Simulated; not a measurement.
# Sb: vibrational heat capacity

A single layer of Sb with a hexagonal cell, 1.6 Å from its lowest to its highest nuclei, a = 4.123 Å in the plane. The phonons behind the curve were computed with PBE from force constants that density-functional perturbation theory gave on 3 × 3 × 1 wavevectors.

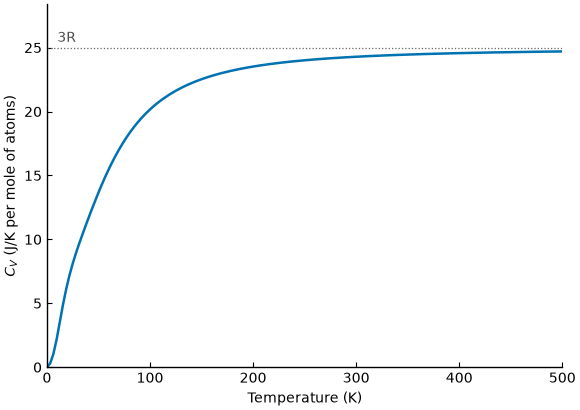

At 300 K the heat capacity is 24.3 J/K per mole of atoms, 97 % of the classical 3R = 24.9. Half of 3R is reached at 44 K and 90 % at 147 K. The highest phonon frequency is 198 cm⁻¹, which corresponds to 285 K: far below that temperature the stiffest modes are hardly excited. The calculation is harmonic and at constant volume, so a measured heat capacity at constant pressure lies somewhat higher at high temperature.

Run time: 60 s on 8 threads of Arm Neoverse V1, shared host (DFPT phonons, PBE, Sb, 2 atoms, k-mesh 9×9×1, cutoff 420 eV, q-mesh 3×3×1).
